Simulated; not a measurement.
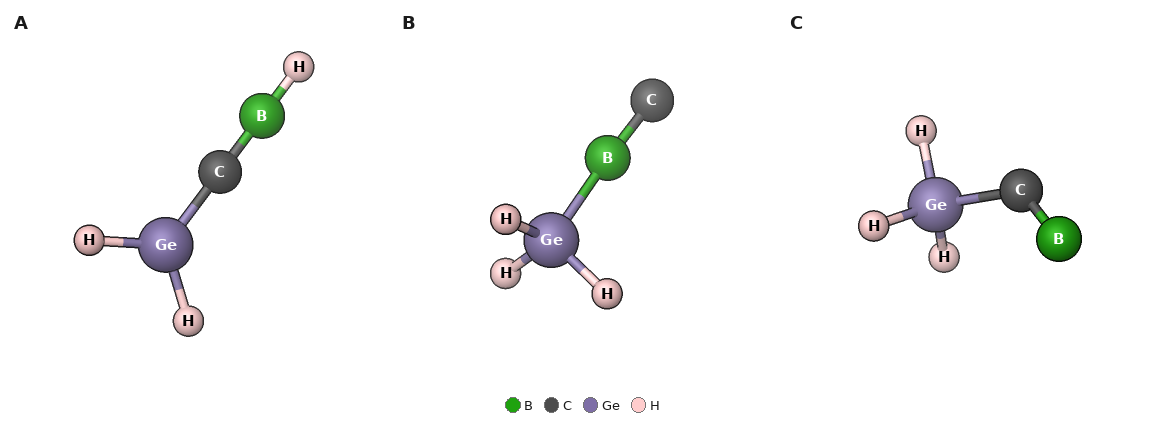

3 stationary structures of one formula. Geometries: PBE0-D4/def2-TZVP. Electronic energies: PBE0-D4/def2-TZVPP, without zero-point energy. No frequency run is at hand to confirm each as a minimum.

Rank them by energy, lowest first.

A is lowest; C lies 86.5 kcal/mol above it (Cs), B lies 93.5 kcal/mol above it.

Timing: 3 timed runs behind this (PBE0-D4/def2-TZVPP; inputs of 6 atoms) took 1.8 to 10 s of wall time each, on 2 threads of Arm Neoverse V1. The hosts were shared, and the program was a development build.
